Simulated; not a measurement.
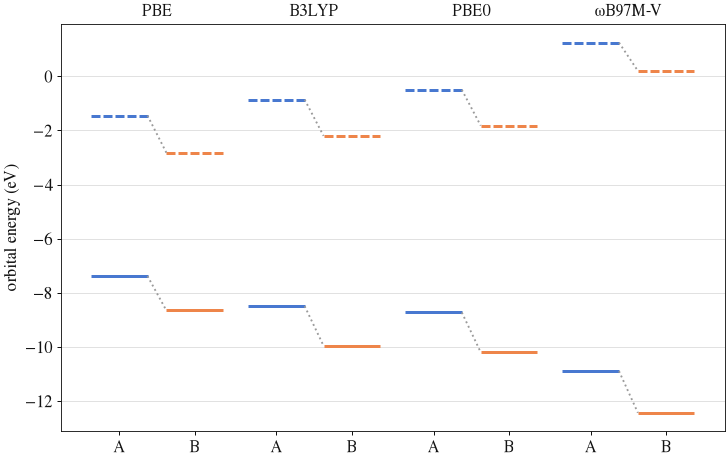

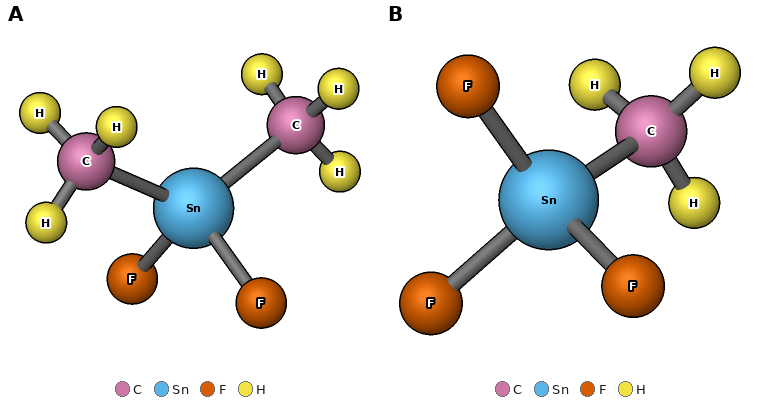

One change: A, C₂H₆F₂Sn (SMILES [CH3][Sn]([CH3])([F])[F]), becomes B, CH₃F₃Sn (SMILES [CH3][Sn]([F])([F])[F]). CH₃ on Sn is replaced by F. HOMO (solid) and LUMO (dashed) computed in def2-TZVPP at PBE0-D4/def2-TZVP geometries, both minima by their frequencies, gas phase. Empty levels above zero depend strongly on the basis.

Q: What does the change do to HOMO and LUMO?

A: PBE: the HOMO falls by 1.27 eV, the LUMO falls by 1.37 eV, and the separation goes from 5.93 to 5.83 eV. B3LYP: the HOMO falls by 1.46 eV, the LUMO falls by 1.34 eV, and the separation goes from 7.63 to 7.76 eV. PBE0: the HOMO falls by 1.47 eV, the LUMO falls by 1.32 eV, and the separation goes from 8.23 to 8.38 eV. ωB97M-V: the HOMO falls by 1.54 eV, the LUMO falls by 1.04 eV, and the separation goes from 12.14 to 12.64 eV.

Q: Do the functionals agree on the effect?

A: They agree on the direction for both levels; the HOMO shift lies between −1.54 and −1.27 eV and the LUMO shift between −1.37 and −1.04 eV, while the separations themselves differ by up to 6.8 eV between functionals.

Caveats: core potentials past krypton; spin-orbit coupling is left out, and with Sn it can shift these values.
